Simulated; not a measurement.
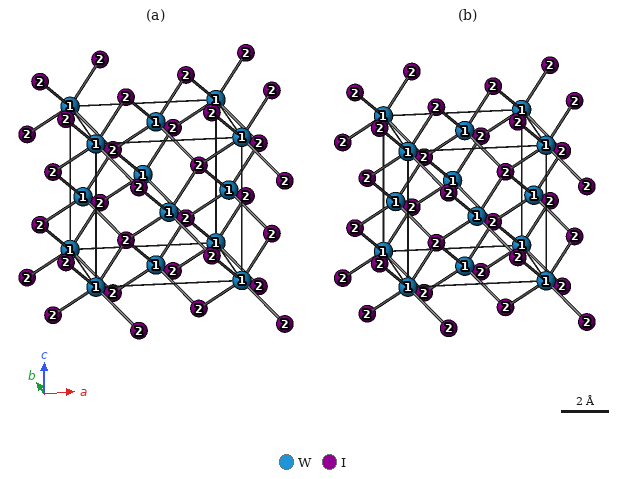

The structure of crystalline WI (built on the zinc blende_216 type) (coarse preliminary run) before (left) and after (right) a relaxation, at one scale.

The picture is a ball-and-stick view of the conventional cell (4 times the calculation's cell), seen slightly off an axis. Lengths and directions refer to the drawn axes.

Case: zinc blende type (F-43m, No. 216).

These are results of DFT PBE, scalar-relativistic, plane waves, PAW, not measurements.

The input:
```yaml
crystal:
  lattice:
    - [0.0, 3.1971494245, 3.1971494245]
    - [3.1971494245, 0.0, 3.1971494245]
    - [3.1971494245, 3.1971494245, 0.0]
  atoms:
    - { symbol: W, position: [0.0, 0.0, 0.0] }
    - { symbol: I, position: [0.75, 0.75, 0.75] }
basis:
  ecutwfc: 420
kpoints:
  mp_grid: { grid: [6, 6, 6] }
hamiltonian:
  xc: pbe
scf:
  occupations: { method: gaussian, width: 0.1 }
  lower_state_search: "off"
output:
  forces: true
  stress: true
  eigenvalues: true
relax:
  adjacent_minimum: "off"
  f_tol: 0.04
  max_steps: 70
  cell: { stress_tol: 0.4 }
```

Launched with:
```bash
dft run input.yaml --threads 1 --pin off --max-ram 2560MiB --backend cpu --events-out ev --progress --plain --runs-dir out
```

Question: Describe what moved and what it gained.

Answer: No atom moves by more than 0.005 Å relative to the cell. Cell: a = b = c 6.394 → 6.056 Å (−5.3 %). Volume −15.0 %. Among the contacts that change: W1–I2 2.769 → 2.622 Å. The space group stays F-43m (No. 216). The energy falls by 188 meV per atom in 3 accepted moves (4 points after the start). All forces vanish by symmetry, so only the cell relaxes. Pressure: −10.35 GPa at the start and −0.02 GPa at the end. The SCF was repeated once at an unchanged geometry on a basis and grid sized afresh for the cell, which shifted the energy by 0.7 meV per atom at most. Cost: 13 s on 1 thread of Arm Neoverse V1, on a shared host, peak memory 0.33 GiB.
